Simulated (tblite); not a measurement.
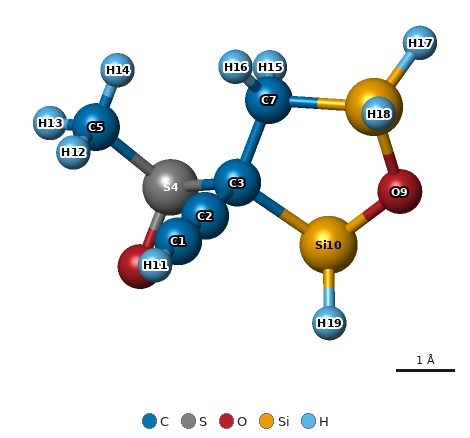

*The input geometry (ball-and-stick view, seen at a tilt; atoms are numbered from 1 in the order of the input).*

## Geometry relaxation, with input and output: C₅H₁₀O₂SSi₂ (part 1 of 2)

C₅H₁₀O₂SSi₂, computed with GFN2-xTB geometry optimisation, gas phase (tblite 0.8.0).

It belongs to a series of runs on one base structure; here: constitutional isomer.

## Input file
```
{"job": {"kind": "relax", "xc": "GFN2-xTB", "basis": "xTB"}, "charge": 0, "multiplicity": 1}
C     -0.113000     2.549700    -1.009200
C     -0.034100     1.389600    -0.748800
C      0.089300    -0.053000    -0.396000
S      1.801100    -0.657000    -0.514900
C      2.540800     0.397700     0.762400
O      2.379900    -0.269500    -1.833800
C     -0.561700    -0.364300     0.990100
Si    -2.434600    -0.754000     0.728400
O     -2.403800    -1.349400    -0.871100
Si    -0.943700    -1.170900    -1.730900
H     -0.199200     3.583900    -1.263300
H      2.438700     1.448400     0.483800
H      3.599900     0.155700     0.834200
H      2.080300     0.212500     1.721900
H     -0.130300    -1.263400     1.438500
H     -0.450800     0.453900     1.723400
H     -2.896100    -1.801700     1.671800
H     -3.240400     0.481700     0.786200
H     -1.191500    -0.458000    -3.010600
H     -0.335900    -2.521200    -1.873500
```

The first line tells a small driver script what to run in tblite; the rest is the geometry in Å.

Launched with:
```bash
OMP_NUM_THREADS=1 python <driver script> task.json out
```

## Output
```
step      E/eV     max force
  0    -833.61164    2.593
  1    -833.70439    5.039
  2    -833.88134    1.580
  3    -833.93906    0.786
  4    -833.97524    0.539
  5    -834.00261    0.413
  6    -834.01599    0.307
  7    -834.03018    0.282
  8    -834.03782    0.255
  9    -834.04465    0.224
 10    -834.04949    0.172
 11    -834.05366    0.163
 12    -834.05697    0.171
 13    -834.05972    0.119
 14    -834.06177    0.105
 15    -834.06312    0.077
 16    -834.06405    0.099
 17    -834.06497    0.093
 18    -834.06617    0.101
 19    -834.06779    0.133
 20    -834.06970    0.121
 21    -834.07169    0.111
 22    -834.07370    0.119
 23    -834.07586    0.117
 24    -834.07814    0.125
 25    -834.08040    0.109
 26    -834.08253    0.105
 27    -834.08468    0.110
 28    -834.08701    0.119
 29    -834.08947    0.122
 30    -834.09197    0.130
 31    -834.09440    0.123
 32    -834.09652    0.109
 33    -834.09803    0.093
 34    -834.09896    0.068
 35    -834.09961    0.054
 36    -834.10024    0.063
 37    -834.10093    0.062
 38    -834.10155    0.061
 39    -834.10201    0.049
 40    -834.10233    0.043
 41    -834.10257    0.037
 42    -834.10278    0.036
 43    -834.10302    0.037
 44    -834.10330    0.039
 45    -834.10359    0.039
 46    -834.10383    0.039
 47    -834.10405    0.041
 48    -834.10430    0.041
 49    -834.10460    0.048
 50    -834.10490    0.052
 51    -834.10515    0.041
 52    -834.10537    0.039
 53    -834.10562    0.037
 54    -834.10592    0.042
 55    -834.10620    0.037
 56    -834.10640    0.028
 57    -834.10658    0.031
 58    -834.10679    0.034
 59    -834.10707    0.052
 60    -834.10744    0.063
 61    -834.10785    0.060
 62    -834.10826    0.045
 63    -834.10860    0.032
 64    -834.10882    0.035
 65    -834.10901    0.040
 66    -834.10924    0.046
 67    -834.10957    0.047
 68    -834.10991    0.041
 69    -834.11015    0.033
 70    -834.11031    0.030
 71    -834.11047    0.032
 72    -834.11065    0.031
 73    -834.11082    0.031
 74    -834.11094    0.031
 75    -834.11103    0.021
 76    -834.11111    0.021
 77    -834.11120    0.019
 78    -834.11126    0.017
 79    -834.11131    0.016
 80    -834.11137    0.024
 81    -834.11145    0.027
 82    -834.11153    0.019
 83    -834.11160    0.016
 84    -834.11164    0.017
 85    -834.11169    0.017
 86    -834.11176    0.021
 87    -834.11183    0.017
 88    -834.11188    0.017
 89    -834.11192    0.016
 90    -834.11196    0.020
 91    -834.11203    0.023
 92    -834.11212    0.018
 93    -834.11219    0.015
 94    -834.11224    0.013
 95    -834.11228    0.019
 96    -834.11235    0.023
 97    -834.11245    0.019
 98    -834.11255    0.019
 99    -834.11262    0.014
100    -834.11266    0.019
101    -834.11270    0.019
102    -834.11274    0.015
103    -834.11281    0.013
104    -834.11287    0.019
105    -834.11294    0.047
106    -834.11298    0.089
107    -834.11305    0.024
108    -834.11309    0.029
109    -834.11315    0.036
110    -834.11322    0.036
111    -834.11329    0.019
112    -834.11333    0.009
```

## Trajectory as extended XYZ (Å, eV, eV/Å), 24 of the 113 frames kept, from step=0 to step=112
```
20
Properties=species:S:1:pos:R:3:forces:R:3 step=0 energy=-833.61164
C    -0.1130    2.5497   -1.0092   -0.0810   1.3300  -0.3130
C    -0.0341    1.3896   -0.7488    0.2490  -2.4900   0.6780
C     0.0893   -0.0530   -0.3960   -1.8570   1.0110  -0.5420
S     1.8011   -0.6570   -0.5149    0.7450  -0.8130  -0.9300
C     2.5408    0.3977    0.7624    0.5280   0.8170   0.1310
O     2.3799   -0.2695   -1.8338   -0.7120  -0.0080   1.1710
C    -0.5617   -0.3643    0.9901   -0.1970   0.2360  -0.3500
Si   -2.4346   -0.7540    0.7284   -0.0280  -0.2660  -0.8430
O    -2.4038   -1.3494   -0.8711    1.4210   0.7920   0.7750
Si   -0.9437   -1.1709   -1.7309   -0.3750   0.2690   0.5850
H    -0.1992    3.5839   -1.2633    0.0720  -0.6760   0.1630
H     2.4387    1.4484    0.4838   -0.0330  -0.1350   0.0420
H     3.5999    0.1557    0.8342   -0.0410  -0.0200  -0.0920
H     2.0803    0.2125    1.7219   -0.1800  -0.0890   0.0200
H    -0.1303   -1.2634    1.4385    0.3100   0.1300  -0.1970
H    -0.4508    0.4539    1.7234    0.2120  -0.2430  -0.4320
H    -2.8961   -1.8017    1.6718    0.1060   0.2280  -0.4480
H    -3.2404    0.4817    0.7862    0.1070  -0.3210  -0.1350
H    -1.1915   -0.4580   -3.0106    0.0060  -0.2490   0.5960
H    -0.3359   -2.5212   -1.8735   -0.2520   0.4940   0.1230
20
Properties=species:S:1:pos:R:3:forces:R:3 step=5 energy=-834.00261
C    -0.1096    2.5182   -1.0028    0.0290  -0.3770   0.0890
C    -0.0358    1.3486   -0.7331   -0.0840  -0.0760  -0.0230
C     0.0063   -0.0525   -0.4174    0.3550   0.1060   0.1830
S     1.7958   -0.6902   -0.5070   -0.0700   0.1130   0.0060
C     2.5548    0.4157    0.7679    0.0050   0.1070  -0.0300
O     2.3442   -0.2581   -1.7972   -0.2200  -0.0540   0.1770
C    -0.5856   -0.3607    0.9672    0.1670   0.0710   0.0350
Si   -2.4300   -0.7524    0.7133    0.0550   0.0560  -0.0150
O    -2.3212   -1.3044   -0.8282   -0.0910  -0.0140  -0.0130
Si   -0.9355   -1.1390   -1.6998   -0.0150  -0.0030   0.0530
H    -0.1892    3.5334   -1.2503    0.0600   0.0300   0.0110
H     2.4337    1.4582    0.4793   -0.0040  -0.1390   0.0040
H     3.6112    0.1583    0.8279   -0.1240   0.0570  -0.0490
H     2.0708    0.2107    1.7155    0.0160   0.0350   0.0150
H    -0.1011   -1.2394    1.3982    0.1330  -0.0670  -0.1470
H    -0.4280    0.4465    1.6825    0.1080   0.1320  -0.1220
H    -2.8881   -1.7879    1.6202   -0.0670  -0.2030  -0.0840
H    -3.2362    0.4525    0.7649   -0.1490   0.1070  -0.1210
H    -1.1994   -0.4763   -2.9573   -0.1260   0.1430  -0.0610
H    -0.3625   -2.4704   -1.8553    0.0230  -0.0220   0.0920
20
Properties=species:S:1:pos:R:3:forces:R:3 step=10 energy=-834.04949
C    -0.1050    2.4890   -0.9955    0.0200   0.0950  -0.0150
C    -0.0432    1.3218   -0.7324    0.1050  -0.0710   0.0120
C     0.0292   -0.0637   -0.4021   -0.1170  -0.1060  -0.0670
S     1.7855   -0.6933   -0.4797    0.0040   0.0080  -0.0950
C     2.5484    0.4246    0.7716   -0.0200   0.0120  -0.0110
O     2.2974   -0.2602   -1.7812   -0.0010  -0.0650  -0.0090
C    -0.5640   -0.3555    0.9737   -0.0880  -0.0420   0.0460
Si   -2.4231   -0.7383    0.7188    0.0020   0.0200   0.0720
O    -2.3185   -1.2926   -0.8229   -0.0320   0.0350  -0.0070
Si   -0.9349   -1.1280   -1.6919    0.0030  -0.0660  -0.0810
H    -0.1720    3.5050   -1.2399    0.0150   0.0640  -0.0130
H     2.4265    1.4576    0.4718   -0.0530   0.0480  -0.0200
H     3.6009    0.1690    0.8159    0.0430   0.0190   0.0060
H     2.0735    0.2218    1.7224    0.0190   0.0560   0.0810
H    -0.0648   -1.2453    1.3671   -0.0090   0.0530   0.1160
H    -0.3917    0.4756    1.6584    0.0890  -0.0680   0.0400
H    -2.8965   -1.8213    1.5766    0.0150   0.0110  -0.1250
H    -3.2616    0.4591    0.7305    0.0370  -0.0700  -0.0440
H    -1.2289   -0.4505   -2.9439   -0.0370   0.0460   0.0820
H    -0.3622   -2.4640   -1.8288    0.0050   0.0210   0.0330
20
Properties=species:S:1:pos:R:3:forces:R:3 step=15 energy=-834.06312
C    -0.0956    2.4824   -0.9924    0.0300  -0.0100   0.0000
C    -0.0256    1.3126   -0.7344   -0.0330   0.0290   0.0030
C     0.0215   -0.0772   -0.4045    0.0320   0.0350   0.0050
S     1.7794   -0.6983   -0.4793    0.0340  -0.0460   0.0510
C     2.5425    0.4330    0.7720   -0.0090   0.0040  -0.0250
O     2.2836   -0.2755   -1.7864    0.0270  -0.0210  -0.0030
C    -0.5622   -0.3594    0.9817    0.0450   0.0090  -0.0220
Si   -2.4189   -0.7332    0.7232   -0.0040  -0.0280  -0.0410
O    -2.3260   -1.2798   -0.8231   -0.0110  -0.0120  -0.0190
Si   -0.9457   -1.1360   -1.6964    0.0080   0.0510   0.0510
H    -0.1586    3.5016   -1.2367    0.0370  -0.0460   0.0140
H     2.4099    1.4638    0.4651   -0.0250   0.0150  -0.0170
H     3.5983    0.1825    0.8112   -0.0130   0.0430  -0.0230
H     2.0839    0.2430    1.7364    0.0120   0.0180  -0.0410
H    -0.0570   -1.2395    1.3881   -0.0420  -0.0350   0.0270
H    -0.3589    0.4700    1.6595   -0.0380   0.0090   0.0220
H    -2.9001   -1.8405    1.5342   -0.0160  -0.0390   0.0000
H    -3.2660    0.4515    0.7078    0.0020   0.0210   0.0170
H    -1.2517   -0.4249   -2.9246   -0.0140   0.0030   0.0190
H    -0.3578   -2.4655   -1.8129   -0.0200  -0.0010  -0.0180
20
Properties=species:S:1:pos:R:3:forces:R:3 step=19 energy=-834.06779
C    -0.0819    2.4793   -0.9914    0.0220   0.0050   0.0050
C    -0.0247    1.3104   -0.7318    0.0360  -0.0480   0.0370
C     0.0291   -0.0774   -0.4009   -0.0280  -0.0760   0.0500
S     1.7842   -0.7063   -0.4736    0.0190   0.0220  -0.0220
C     2.5390    0.4403    0.7627    0.0240   0.0490   0.0130
O     2.2894   -0.2934   -1.7845    0.0100  -0.0500   0.0350
C    -0.5580   -0.3609    0.9825   -0.1020  -0.0330   0.0780
Si   -2.4185   -0.7384    0.7176   -0.0240   0.0090   0.0410
O    -2.3323   -1.2785   -0.8294    0.0340   0.0080   0.0140
Si   -0.9449   -1.1287   -1.6883    0.0090  -0.0420  -0.0710
H    -0.1421    3.4960   -1.2337    0.0230   0.0720  -0.0200
H     2.3944    1.4694    0.4559   -0.0210   0.0140  -0.0560
H     3.5963    0.2025    0.8023    0.0410   0.0360  -0.0350
H     2.0902    0.2566    1.7309   -0.0330  -0.0190   0.0150
H    -0.0693   -1.2441    1.4048    0.0120  -0.0080  -0.0570
H    -0.3596    0.4657    1.6661   -0.0410   0.0150  -0.0100
H    -2.9050   -1.8562    1.5164    0.0110   0.0200  -0.0170
H    -3.2631    0.4511    0.7063    0.0230  -0.0190   0.0260
H    -1.2637   -0.4146   -2.9104    0.0060   0.0170  -0.0120
H    -0.3644   -2.4622   -1.8131   -0.0190   0.0270  -0.0130
20
Properties=species:S:1:pos:R:3:forces:R:3 step=24 energy=-834.07814
C    -0.0391    2.4657   -0.9837    0.0020  -0.0020   0.0220
C    -0.0076    1.2973   -0.7100    0.0200   0.0290   0.0210
C     0.0320   -0.0938   -0.3769   -0.0260   0.0490  -0.0920
S     1.7964   -0.7208   -0.4490   -0.0420  -0.0400   0.0650
C     2.5392    0.4746    0.7457   -0.0210  -0.0190  -0.0250
O     2.3049   -0.3547   -1.7720   -0.0690  -0.0100   0.0140
C    -0.5755   -0.3746    1.0023    0.0850   0.0100  -0.0910
Si   -2.4281   -0.7500    0.7150   -0.0040  -0.0080   0.0000
O    -2.3321   -1.2708   -0.8348   -0.0250  -0.0080  -0.0070
Si   -0.9438   -1.1181   -1.6888   -0.0110   0.0260   0.0030
H    -0.0885    3.4868   -1.2293    0.0370  -0.0990   0.0160
H     2.3486    1.4879    0.4103    0.0030   0.0050   0.0080
H     3.6054    0.2719    0.7668   -0.0150   0.0510   0.0190
H     2.0970    0.2847    1.7176    0.0600   0.0510  -0.0050
H    -0.0908   -1.2597    1.4217    0.0350   0.0070   0.0140
H    -0.3825    0.4595    1.6781   -0.0280  -0.0390   0.0310
H    -2.9161   -1.8905    1.4709   -0.0350  -0.0200   0.0660
H    -3.2529    0.4479    0.7154   -0.0540   0.0370   0.0340
H    -1.2883   -0.3789   -2.8878    0.0550   0.0200  -0.0460
H    -0.3834   -2.4539   -1.8232    0.0330  -0.0410  -0.0480
20
Properties=species:S:1:pos:R:3:forces:R:3 step=29 energy=-834.08947
C     0.0061    2.4513   -0.9664    0.0090  -0.0080   0.0040
C     0.0178    1.2864   -0.6821   -0.0370  -0.0250  -0.0810
C     0.0302   -0.1064   -0.3713    0.0240  -0.0220   0.1180
S     1.7921   -0.7438   -0.4104    0.0030   0.0460  -0.0210
C     2.5353    0.5092    0.7219    0.0040   0.0340   0.0360
O     2.2923   -0.4281   -1.7496   -0.0260  -0.0590  -0.0300
C    -0.5839   -0.3917    1.0027   -0.0840  -0.0390   0.0770
Si   -2.4412   -0.7642    0.7157   -0.0010  -0.0200  -0.0280
O    -2.3377   -1.2651   -0.8426   -0.0090   0.0150  -0.0090
Si   -0.9486   -1.1090   -1.6989   -0.0100  -0.0100   0.0210
H    -0.0192    3.4657   -1.2241    0.0240   0.0800   0.0060
H     2.3027    1.5069    0.3648   -0.0200  -0.0140   0.0040
H     3.6103    0.3604    0.7346   -0.0250  -0.0420  -0.0440
H     2.1249    0.3337    1.7089    0.0110   0.0570   0.0510
H    -0.0954   -1.2699    1.4335    0.0160  -0.0110  -0.0310
H    -0.4178    0.4359    1.6952    0.0530  -0.0010  -0.0590
H    -2.9383   -1.9202    1.4537    0.0040   0.0820   0.0060
H    -3.2584    0.4484    0.7437    0.0180  -0.0990   0.0140
H    -1.2830   -0.3390   -2.8849    0.0590  -0.0200   0.0010
H    -0.3933   -2.4497   -1.8562   -0.0120   0.0570  -0.0330
20
Properties=species:S:1:pos:R:3:forces:R:3 step=34 energy=-834.09896
C     0.0418    2.4420   -0.9526    0.0060   0.0040  -0.0130
C     0.0232    1.2735   -0.6804   -0.0320   0.0110   0.0320
C     0.0274   -0.1174   -0.3530   -0.0330   0.0010  -0.0590
S     1.7867   -0.7547   -0.3789   -0.0300   0.0020   0.0150
C     2.5305    0.5410    0.7108    0.0000   0.0060  -0.0170
O     2.2689   -0.4975   -1.7376    0.0140   0.0010   0.0450
C    -0.5974   -0.4110    1.0132    0.0390   0.0270  -0.0110
Si   -2.4497   -0.7810    0.7102    0.0210  -0.0010   0.0240
O    -2.3468   -1.2577   -0.8544    0.0150   0.0110  -0.0090
Si   -0.9497   -1.0983   -1.6985    0.0190  -0.0120  -0.0290
H     0.0419    3.4579   -1.2145    0.0070  -0.0080   0.0170
H     2.2636    1.5216    0.3334    0.0080   0.0250  -0.0020
H     3.6074    0.4140    0.6973    0.0050  -0.0360  -0.0400
H     2.1526    0.3904    1.7159   -0.0060   0.0060  -0.0150
H    -0.0940   -1.2842    1.4362   -0.0410  -0.0200   0.0140
H    -0.4297    0.4198    1.6983    0.0190   0.0160   0.0410
H    -2.9580   -1.9244    1.4504   -0.0080  -0.0310   0.0200
H    -3.2654    0.4254    0.7692   -0.0300   0.0010  -0.0200
H    -1.2563   -0.3151   -2.8830    0.0260   0.0070   0.0080
H    -0.4023   -2.4334   -1.8936    0.0000  -0.0090   0.0000
20
Properties=species:S:1:pos:R:3:forces:R:3 step=39 energy=-834.10201
C     0.0568    2.4390   -0.9514   -0.0080   0.0050   0.0060
C     0.0144    1.2726   -0.6728    0.0060   0.0170  -0.0070
C     0.0202   -0.1194   -0.3522    0.0060   0.0260   0.0410
S     1.7762   -0.7557   -0.3621    0.0170  -0.0040   0.0090
C     2.5282    0.5552    0.7018   -0.0080  -0.0080  -0.0100
O     2.2679   -0.5243   -1.7217    0.0100  -0.0040  -0.0030
C    -0.5986   -0.4122    1.0175   -0.0340  -0.0100   0.0020
Si   -2.4497   -0.7875    0.7134   -0.0360   0.0070  -0.0090
O    -2.3443   -1.2512   -0.8572   -0.0080  -0.0180   0.0220
Si   -0.9478   -1.0984   -1.7038   -0.0040   0.0150   0.0330
H     0.0671    3.4566   -1.2054    0.0000   0.0010   0.0070
H     2.2538    1.5331    0.3207    0.0320  -0.0050  -0.0100
H     3.6046    0.4216    0.6688   -0.0230   0.0000  -0.0100
H     2.1621    0.4137    1.7127    0.0200   0.0050  -0.0070
H    -0.1065   -1.2930    1.4396    0.0070   0.0130  -0.0090
H    -0.4259    0.4156    1.7075    0.0040  -0.0250  -0.0140
H    -2.9645   -1.9326    1.4519    0.0280   0.0000  -0.0170
H    -3.2758    0.4126    0.7708   -0.0190  -0.0010  -0.0150
H    -1.2384   -0.3022   -2.8823    0.0060   0.0110  -0.0140
H    -0.4051   -2.4329   -1.9073    0.0050  -0.0240   0.0060
20
Properties=species:S:1:pos:R:3:forces:R:3 step=44 energy=-834.10330
C     0.0630    2.4399   -0.9480   -0.0040   0.0090   0.0120
C     0.0142    1.2745   -0.6673    0.0070  -0.0090   0.0110
C     0.0172   -0.1168   -0.3457    0.0090  -0.0220  -0.0120
S     1.7739   -0.7578   -0.3522   -0.0240   0.0010  -0.0100
C     2.5269    0.5618    0.6942    0.0280   0.0080   0.0060
O     2.2696   -0.5410   -1.7129   -0.0120  -0.0070  -0.0010
C    -0.6059   -0.4147    1.0202    0.0020   0.0070   0.0050
Si   -2.4581   -0.7882    0.7126    0.0160   0.0030  -0.0090
O    -2.3449   -1.2544   -0.8561    0.0070  -0.0020  -0.0150
Si   -0.9464   -1.0955   -1.6996   -0.0150  -0.0240  -0.0210
H     0.0809    3.4572   -1.1995   -0.0050   0.0290  -0.0060
H     2.2560    1.5384    0.3082   -0.0030  -0.0030  -0.0120
H     3.6015    0.4274    0.6509    0.0370  -0.0120   0.0040
H     2.1724    0.4278    1.7096    0.0030   0.0120   0.0070
H    -0.1125   -1.2961    1.4393   -0.0120  -0.0060  -0.0130
H    -0.4259    0.4086    1.7120   -0.0230   0.0100   0.0170
H    -2.9603   -1.9412    1.4458    0.0040  -0.0020   0.0020
H    -3.2892    0.4088    0.7661   -0.0120  -0.0090  -0.0090
H    -1.2293   -0.2940   -2.8795    0.0060  -0.0150   0.0250
H    -0.4084   -2.4338   -1.9098   -0.0100   0.0310   0.0190
20
Properties=species:S:1:pos:R:3:forces:R:3 step=49 energy=-834.10460
C     0.0621    2.4464   -0.9398    0.0040  -0.0030   0.0040
C     0.0154    1.2797   -0.6619   -0.0070   0.0190  -0.0080
C     0.0143   -0.1132   -0.3430   -0.0180   0.0290   0.0010
S     1.7674   -0.7583   -0.3457    0.0360   0.0010   0.0090
C     2.5361    0.5652    0.6895   -0.0020  -0.0150  -0.0140
O     2.2648   -0.5539   -1.7080   -0.0260  -0.0070   0.0050
C    -0.6125   -0.4130    1.0212    0.0010   0.0060  -0.0110
Si   -2.4628   -0.7876    0.7087   -0.0070  -0.0160   0.0070
O    -2.3464   -1.2603   -0.8580   -0.0100   0.0160  -0.0040
Si   -0.9477   -1.0969   -1.6970    0.0350   0.0300   0.0150
H     0.0852    3.4646   -1.1940   -0.0100  -0.0300   0.0160
H     2.2658    1.5390    0.2948    0.0220  -0.0140  -0.0030
H     3.6103    0.4208    0.6389   -0.0110   0.0060   0.0110
H     2.1853    0.4437    1.7086    0.0160   0.0060  -0.0170
H    -0.1222   -1.3000    1.4322   -0.0100   0.0040   0.0110
H    -0.4343    0.4048    1.7206   -0.0050   0.0010  -0.0060
H    -2.9511   -1.9451    1.4446   -0.0120   0.0000   0.0060
H    -3.3083    0.3998    0.7555    0.0060  -0.0130  -0.0070
H    -1.2164   -0.2929   -2.8751   -0.0200   0.0130  -0.0230
H    -0.4103   -2.4321   -1.9037    0.0190  -0.0320   0.0080
20
Properties=species:S:1:pos:R:3:forces:R:3 step=54 energy=-834.10592
C     0.0711    2.4508   -0.9272    0.0000  -0.0050   0.0010
C     0.0159    1.2840   -0.6526    0.0000  -0.0100   0.0110
C     0.0110   -0.1077   -0.3345    0.0280  -0.0250   0.0190
S     1.7652   -0.7618   -0.3299   -0.0400  -0.0090  -0.0080
C     2.5473    0.5722    0.6764    0.0110   0.0150   0.0060
O     2.2512   -0.5830   -1.6996    0.0050  -0.0030  -0.0120
C    -0.6237   -0.4120    1.0238   -0.0150  -0.0110   0.0150
Si   -2.4710   -0.7953    0.7036   -0.0080  -0.0010  -0.0190
O    -2.3464   -1.2570   -0.8653    0.0200   0.0090  -0.0060
Si   -0.9402   -1.0913   -1.6945   -0.0190  -0.0180  -0.0180
H     0.0966    3.4672   -1.1816   -0.0090   0.0300   0.0030
H     2.2766    1.5398    0.2693    0.0120   0.0180  -0.0150
H     3.6205    0.4274    0.6222    0.0160  -0.0130  -0.0090
H     2.2074    0.4704    1.7006   -0.0130  -0.0070   0.0060
H    -0.1394   -1.3039    1.4315    0.0130   0.0130   0.0200
H    -0.4485    0.4002    1.7302   -0.0030   0.0040  -0.0100
H    -2.9498   -1.9569    1.4394   -0.0140   0.0000  -0.0010
H    -3.3275    0.3834    0.7429   -0.0020   0.0000   0.0090
H    -1.2118   -0.2827   -2.8712    0.0020  -0.0150   0.0020
H    -0.4095   -2.4330   -1.8948    0.0120   0.0270   0.0040
```

Time and hardware: the GFN2-xTB geometry optimisation behind this (20 atoms in its input) took 2.2 s of wall time on one thread of Arm Neoverse N1, with a peak memory of 0.18 GiB. The host was shared, so the time is rough.
